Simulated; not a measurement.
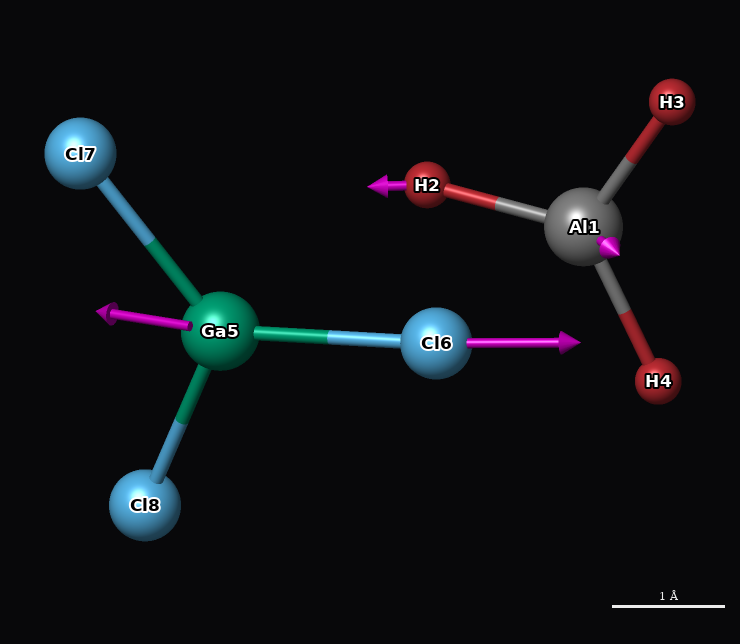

Arrows show the forces on the atoms, 0.9 Å of arrow for 1 eV/Å; forces under a tenth of the largest aren't drawn. Level of theory: PBE0-D4/def2-SVP.

Along which bond is the force strongest?

Ga5–Cl6, now 2.094 Å: the forces push its atoms apart, so a first step downhill lengthens it.

List the force components in the frame of the picture (x right, y up, z towards the viewer), in eV/Å.

```tsv
atom	Fx	Fy	Fz
Al1	0.19	−0.15	0.30
H2	−0.39	−0.01	0.02
H3	0.00	0.00	−0.02
H4	0.00	0.02	−0.01
Ga5	−0.95	0.15	−0.58
Cl6	1.13	0.01	0.28
Cl7	0.02	−0.02	−0.01
Cl8	0.01	0.01	0.01
```

Timing: the PBE0-D4/def2-SVP run behind this (8 atoms in its input) needed 42 s of wall time on 8 threads of Arm Neoverse V1. The host was shared, and the program was a development build.
